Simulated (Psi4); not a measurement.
AlSbH₃F: single-point calculation (part 1 of 2)

- system: AlSbH₃F
- method: M06-2X/def2-SVP, UKS, core potentials def2 (Psi4 1.11)

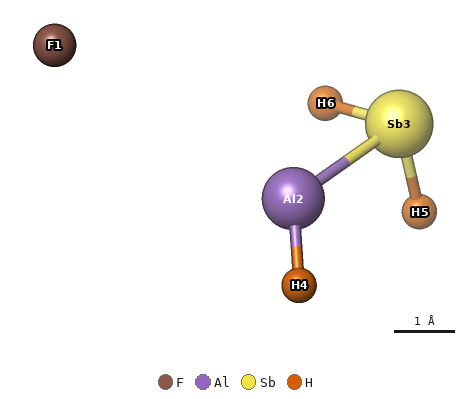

Fig. 1: The structure (ball-and-stick view, seen at a tilt; atoms are numbered from 1 in the order of the input). Sticks mark near contacts.

### Input file (alfh3sb.py)
```python
import psi4

psi4.set_memory(1600000000)
psi4.set_num_threads(1)
psi4.set_output_file('output.dat', False)

with open('alfh3sb.xyz') as f:
    atoms = ''.join(f.readlines()[2:])
molecule = psi4.geometry('0 1\n' + atoms + 'symmetry c1')

psi4.set_options({
    'reference': 'uks',
    'guess_mix': True,
})

psi4.set_options({'reference': 'uhf', 'stability_analysis': 'follow', 'max_attempts': 5})
psi4.energy("scf/def2-SVP")
psi4.set_options({'reference': 'uks', 'stability_analysis': 'none', 'guess': 'read', 'guess_mix': False})

result = psi4.energy("m06-2x/def2-SVP")
print(f'm06-2x/def2-SVP energy: {result:.10f} Eh')
```

### File alfh3sb.xyz
```
6
AlFH3Sb
F     -2.671591    -2.818593     3.926484
Al    -0.336100    -1.039300    -0.069800
Sb     1.279900     1.003700     0.334800
H     -0.594800    -1.800700    -1.431700
H      0.842100     1.592000    -1.209900
H     -0.034400     1.812900     1.068100
```

Launch command:
```bash
python alfh3sb.py
```

### Output
```
Psi4 1.11 release

   => Loading Basis Set <=

    Name: DEF2-SVP
    Role: ORBITAL
    Keyword: BASIS

    !!!  WARNING: ECP capability is in beta. Please check occupations closely.  !!!

         ---------------------------------------------------------
                                   SCF
                              UHF Reference
                        1 Threads,   1525 MiB Core
         ---------------------------------------------------------

  ==> Geometry <==

    Molecular point group: c1
    Full point group: C1

    Geometry (in Angstrom), charge = 0, multiplicity = 1:

       Center              X                  Y                   Z               Mass
    ------------   -----------------  -----------------  -----------------  -----------------
         F           -3.231513597774    -3.062121366368     3.269617314461    18.998403162730
         AL          -0.896022597774    -1.282828366368    -0.726666685539    26.981538530000
         SB           0.719977402226     0.760171633632    -0.322066685539   120.903812000000
         H           -1.154722597774    -2.044228366368    -2.088566685539     1.007825032230
         H            0.282177402226     1.348471633632    -1.866766685539     1.007825032230
         H           -0.594322597774     1.569371633632     0.411233314461     1.007825032230

  Running in c1 symmetry.

  Rotational constants: A =      0.20304  B =      0.02268  C =      0.02054 [cm^-1]
  Rotational constants: A =   6087.01735  B =    679.99962  C =    615.87142 [MHz]
  Nuclear repulsion =  118.129584456446153

  Charge       = 0
  Multiplicity = 1
  Electrons    = 48
  Nalpha       = 24
  Nbeta        = 24

  ==> Algorithm <==

  SCF Algorithm Type is DF.
  DIIS enabled.
  MOM disabled.
  Fractional occupation disabled.
  Guess Type is SAD.
  Energy threshold   = 1.00e-06
  Density threshold  = 1.00e-06
  Integral threshold = 1.00e-12

  ==> Primary Basis <==

  Basis Set: DEF2-SVP
    Blend: DEF2-SVP
    Number of shells: 33
    Number of basis functions: 73
    Number of Cartesian functions: 77
    Spherical Harmonics?: true
    Max angular momentum: 2

  Core potential: DEF2-SVP
    Number of shells: 4
    Number of ECP primitives: 18
    Number of ECP core electrons: 28
    Max angular momentum: 3

   => Loading Basis Set <=

    Name: (DEF2-SVP AUX)
    Role: JKFIT
    Keyword: DF_BASIS_SCF

  ==> Integral Setup <==

  DFHelper Memory: AOs need 0.019 GiB; user supplied 1.118 GiB.
  SCF_SUBTYPE=INCORE selected. In-core MEM_DF algorithm will be used.
  Using in-core AOs.

  ==> MemDFJK: Density-Fitted J/K Matrices <==

    J tasked:                   Yes
    K tasked:                   Yes
    wK tasked:                   No
    Memory [MiB]:              1144
    Algorithm:                 Core
    Schwarz Cutoff:           1E-12
    Mask sparsity (%):      16.7386
    Fitting Condition:        1E-10

   => Auxiliary Basis Set <=

  Basis Set: (DEF2-SVP AUX)
    Blend: DEF2-UNIVERSAL-JKFIT
    Number of shells: 127
    Number of basis functions: 477
    Number of Cartesian functions: 617
    Spherical Harmonics?: true
    Max angular momentum: 5

  Minimum eigenvalue in the overlap matrix is 1.2090190522E-02.
  Reciprocal condition number of the overlap matrix is 2.8818055202E-03.
    Using symmetric orthogonalization.

  ==> Pre-Iterations <==

  SCF Guess: Superposition of Atomic Densities via on-the-fly atomic UHF (no occupation information).

   -------------------------
    Irrep   Nso     Nmo
   -------------------------
     A         73      73
   -------------------------
    Total      73      73
   -------------------------

  ==> Iterations <==

                           Total Energy        Delta E     RMS |[F,P]|

   @DF-UHF iter SAD:  -579.01968536418838   -5.79020e+02   0.00000e+00
  Mixing beta HOMO/LUMO orbitals (24,25)
   @DF-UHF iter   1:  -581.81908212005465   -2.79940e+00   7.64241e-03 DIIS/ADIIS
   @DF-UHF iter   2:  -576.89700268469119    4.92208e+00   2.44687e-02 DIIS/ADIIS
   @DF-UHF iter   3:  -557.05623687105924    1.98408e+01   2.58517e-02 DIIS/ADIIS
   @DF-UHF iter   4:  -577.26234337156802   -2.02061e+01   1.92972e-02 DIIS/ADIIS
   @DF-UHF iter   5:  -581.71089644927713   -4.44855e+00   1.05161e-02 DIIS/ADIIS
   @DF-UHF iter   6:  -581.68367580005429    2.72206e-02   1.15914e-02 DIIS/ADIIS
   @DF-UHF iter   7:  -581.70218924078483   -1.85134e-02   1.11512e-02 DIIS/ADIIS
   @DF-UHF iter   8:  -581.90133999655552   -1.99151e-01   4.27818e-03 DIIS/ADIIS
   @DF-UHF iter   9:  -581.93873021755292   -3.73902e-02   8.65721e-04 DIIS/ADIIS
   @DF-UHF iter  10:  -581.94281759969817   -4.08738e-03   2.31433e-04 DIIS/ADIIS
   @DF-UHF iter  11:  -581.94498543321140   -2.16783e-03   1.94478e-04 DIIS/ADIIS
   @DF-UHF iter  12:  -581.94581641924310   -8.30986e-04   2.22629e-04 DIIS/ADIIS
   @DF-UHF iter  13:  -581.94639856141941   -5.82142e-04   1.49793e-04 DIIS/ADIIS
   @DF-UHF iter  14:  -581.94641925857263   -2.06972e-05   3.85356e-05 DIIS
   @DF-UHF iter  15:  -581.94644289936434   -2.36408e-05   1.27050e-05 DIIS
   @DF-UHF iter  16:  -581.94644174340135    1.15596e-06   1.18438e-05 DIIS
   @DF-UHF iter  17:  -581.94644224289164   -4.99490e-07   5.13795e-06 DIIS
   @DF-UHF iter  18:  -581.94644245823702   -2.15345e-07   1.25753e-06 DIIS
   @DF-UHF iter  19:  -581.94644250196143   -4.37244e-08   9.58480e-07 DIIS
  Energy and wave function converged.

    Negative totally symmetric eigenvalue detected: -0.139386
    Wavefunction unstable!
    Lowest UHF->UHF stability eigenvalues:
       A -0.139386

    Rotating orbitals by 0.5 * pi / 2 radians along unstable eigenvector.
    Running SCF again with the rotated orbitals.
   @DF-UHF iter  20:  -581.57639252982892   -5.81576e+02   1.02696e-02 DIIS/ADIIS
   @DF-UHF iter  21:  -581.61682182850075   -4.04293e-02   1.32177e-02 DIIS/ADIIS
   @DF-UHF iter  22:  -581.94847948858455   -3.31658e-01   2.92199e-03 DIIS/ADIIS
   @DF-UHF iter  23:  -582.02327412164607   -7.47946e-02   2.36092e-03 DIIS/ADIIS
   @DF-UHF iter  24:  -582.05774038045411   -3.44663e-02   2.16954e-03 DIIS/ADIIS
   @DF-UHF iter  25:  -582.07891137883428   -2.11710e-02   8.09708e-04 DIIS/ADIIS
   @DF-UHF iter  26:  -582.08041705699861   -1.50568e-03   2.06764e-04 DIIS/ADIIS
   @DF-UHF iter  27:  -582.08053870155618   -1.21645e-04   2.35491e-05 DIIS
   @DF-UHF iter  28:  -582.08054619690495   -7.49535e-06   9.48299e-06 DIIS
   @DF-UHF iter  29:  -582.08054720709151   -1.01019e-06   9.59044e-06 DIIS
   @DF-UHF iter  30:  -582.08054765215138   -4.45060e-07   2.96037e-06 DIIS
   @DF-UHF iter  31:  -582.08054771411548   -6.19641e-08   8.54861e-07 DIIS
    Wavefunction stable under totally symmetric rotations.
    Lowest totally symmetric eigenvalue: 0.000186
    Lowest UHF->UHF stability eigenvalues:
       A 0.000186

    Stability analysis over.

  ==> Post-Iterations <==

   @Spin Contamination Metric:   1.007468211E+00
   @S^2 Expected:                0.000000000E+00
   @S^2 Observed:                1.007468211E+00
   @S   Expected:                0.000000000E+00
   @S   Observed:                0.000000000E+00

    Orbital Energies [Eh]
    ---------------------

    Alpha Occupied:

       1A    -58.476594     2A    -26.342016     3A     -6.511505
       4A     -4.913173     5A     -4.581864     6A     -4.580474
       7A     -4.577201     8A     -3.231302     9A     -3.227458
      10A     -3.224656    11A     -1.613164    12A     -1.611018
      13A     -1.608064    14A     -1.606148    15A     -1.604055
      16A     -1.439691    17A     -0.743755    18A     -0.671889
      19A     -0.671861    20A     -0.535214    21A     -0.464019
      22A     -0.403605    23A     -0.354388    24A     -0.271395

    Alpha Virtual:

      25A      0.021483    26A      0.082796    27A      0.099745
      28A      0.113767    29A      0.124912    30A      0.165426
      31A      0.233897    32A      0.350783    33A      0.402059
      34A      0.413913    35A      0.437087    36A      0.447098
      37A      0.474366    38A      0.477790    39A      0.492315
      40A      0.516078    41A      0.567756    42A      0.570090
      43A      0.608480    44A      0.633218    45A      0.649881
      46A      0.676705    47A      0.738258    48A      0.821761
      49A      0.974344    50A      0.993579    51A      1.069067
      52A      1.330174    53A      1.410999    54A      1.411385
      55A      1.545177    56A      1.660425    57A      1.737573
      58A      1.808943    59A      1.826890    60A      1.845161
      61A      1.881023    62A      2.148446    63A      2.157465
      64A      2.318962    65A      3.425047    66A      3.425047
      67A      3.467812    68A      3.467844    69A      3.483978
      70A     18.899316    71A     18.983939    72A     19.067163
      73A     55.161576

    Beta Occupied:

       1A    -58.472527     2A    -26.391527     3A     -6.510650
       4A     -4.906028     5A     -4.581712     6A     -4.579167
       7A     -4.576310     8A     -3.224733     9A     -3.222641
      10A     -3.216962    11A     -1.631009    12A     -1.612806
      13A     -1.610299    14A     -1.607047    15A     -1.605427
      16A     -1.603163    17A     -0.832326    18A     -0.734664
      19A     -0.722725    20A     -0.722697    21A     -0.502674
      22A     -0.459377    23A     -0.394581    24A     -0.332436

    Beta Virtual:

      25A      0.035004    26A      0.044849    27A      0.103788
      28A      0.130388    29A      0.133216    30A      0.188684
      31A      0.257002    32A      0.360756    33A      0.409279
      34A      0.417434    35A      0.451317    36A      0.464534
      37A      0.486820    38A      0.494959    39A      0.521416
      40A      0.534443    41A      0.573001    42A      0.594323
      43A      0.623966    44A      0.642790    45A      0.675004
      46A      0.700294    47A      0.749069    48A      0.829243
      49A      0.982420    50A      0.997760    51A      1.083904
      52A      1.277606    53A      1.322738    54A      1.386445
      55A      1.386866    56A      1.660906    57A      1.739165
      58A      1.816800    59A      1.835412    60A      1.849251
      61A      1.881694    62A      2.149270    63A      2.158493
      64A      2.326779    65A      3.313719    66A      3.336518
      67A      3.336551    68A      3.409326    69A      3.409326
      70A     18.901834    71A     18.984180    72A     19.067580
      73A     55.161830

    Final Occupation by Irrep:
              A
    DOCC [    24 ]
    SOCC [     0 ]
    NA   [    24 ]
    NB   [    24 ]

  @DF-UHF Final Energy:  -582.08054771411548

   => Energetics <=

    Nuclear Repulsion Energy =            118.1295844564461532
    One-Electron Energy =               -1133.1022308369847451
    Two-Electron Energy =                 432.8920986664230668
    Total Energy =                       -582.0805477141154824

  UHF NO Occupations:
  HONO-2 :   22  A 1.9990455
  HONO-1 :   23  A 1.9976229
  HONO-0 :   24  A 1.0275784
  LUNO+0 :   25  A 0.9724216
  LUNO+1 :   26  A 0.0023771
  LUNO+2 :   27  A 0.0009545
  LUNO+3 :   28  A 0.0003236

Computation Completed

Properties will be evaluated at   0.000000,   0.000000,   0.000000 [a0]

Properties computed using the SCF density matrix

 Multipole Moments:

 ------------------------------------------------------------------------------------
     Multipole            Electronic (a.u.)      Nuclear  (a.u.)        Total (a.u.)
 ------------------------------------------------------------------------------------

 L = 1.  Multiply by 2.5417464519 to convert [e a0] to [Debye]
 Dipole X            :         48.4014512          -48.4512620           -0.0498109
 Dipole Y            :         48.6948088          -48.9028969           -0.2080881
 Dipole Z            :        -16.9843900           17.0609295            0.0765395
 Magnitude           :                                                    0.2272445

 ------------------------------------------------------------------------------------

	total time  =          2 seconds =       0.03 minutes

   => Loading Basis Set <=

    Name: DEF2-SVP
    Role: ORBITAL
    Keyword: BASIS

    !!!  WARNING: ECP capability is in beta. Please check occupations closely.  !!!
```

Timing: the Psi4 run behind this (6 atoms in its input) took 13 s of wall time on one thread of Intel Xeon 6975P-C (Granite Rapids). The host was shared with other jobs, which can slow a run.
